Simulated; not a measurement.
# The band structure of honeycomb GeSe monolayer

Honeycomb GeSe monolayer, with a = 3.621 Å in the plane. The plot shows bands calculated with the r²SCAN functional (a plane-wave cutoff of 500 eV and 18 × 18 × 1 k-points). Zero is the top of the valence band.

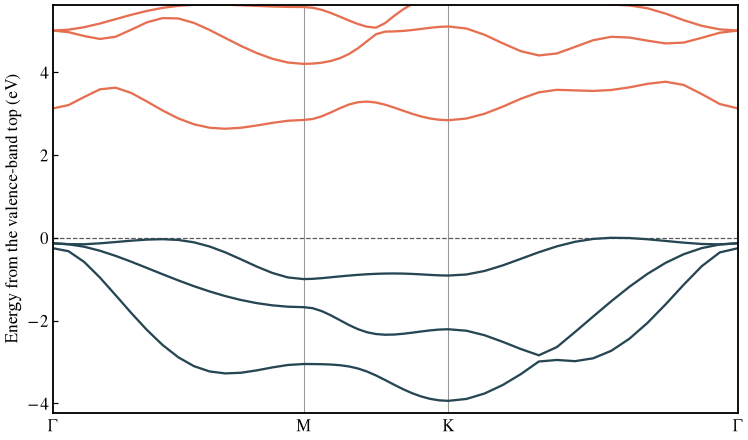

On the lines shown, the highest filled state is between Γ and K (about 44 % of the way from Γ), the lowest empty one between M and Γ (about 31 % of the way from M). The gap between them is 2.63 eV and indirect; the smallest vertical gap is 2.85 eV, between M and Γ (about 44 % of the way from M). The uppermost set of filled bands, three in number, spans 3.9 eV on these lines. Spin–orbit coupling isn't included.

| point | highest filled (eV) | lowest empty (eV) | difference (eV) |
| --- | --- | --- | --- |
| Γ | −0.13 | 3.13 | 3.26 |
| M | −1.00 | 2.85 | 3.85 |
| K | −0.91 | 2.84 | 3.75 |

Cost of the run (SCF, bands and DOS, r2SCAN-D4, GeSe, 2 atoms, k-mesh 18×18×1, cutoff 500 eV): 15 s of wall time on 4 threads of Arm Neoverse V2, shared host.
